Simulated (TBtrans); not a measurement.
# Transmission: Sn chain with two P atoms in line

The transmission of a Sn chain with two P atoms in line, at zero bias (PBE in SIESTA and TBtrans, DZP basis). The grey steps count the channels that the perfect lead has open at each energy, the most that could pass. The atoms stand where they were built, without relaxation. Spin–orbit coupling is left out. Both spins are treated alike.

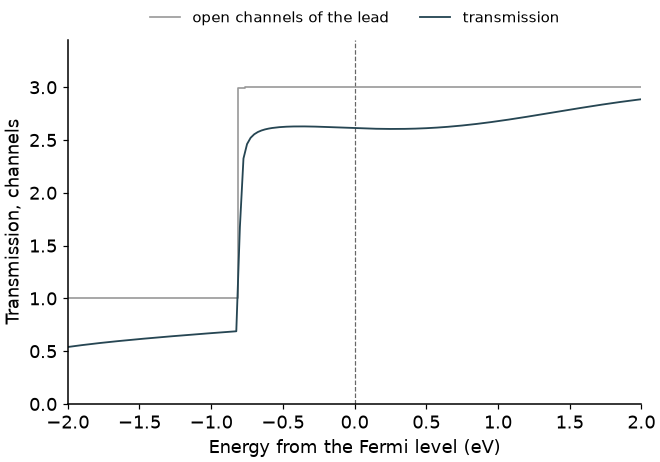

At the Fermi level the lead offers three channels for each spin, of which 2.61 get through. That makes a conductance of 2.61 G₀ (G₀ = 2e²/h). The leads are straight, evenly spaced chains, which a free chain of such atoms needn't be.

Unless a measurement is named, the values are calculated.

Cost of the run (TBtrans, transmission, PBE, Sn5P, 12 atoms, k-mesh 1×1×2, basis DZP, transverse mesh 1×1): 2.2 s of wall time on 2 MPI ranks of Arm Neoverse V2, shared host. The earlier runs whose files it reads are not counted.
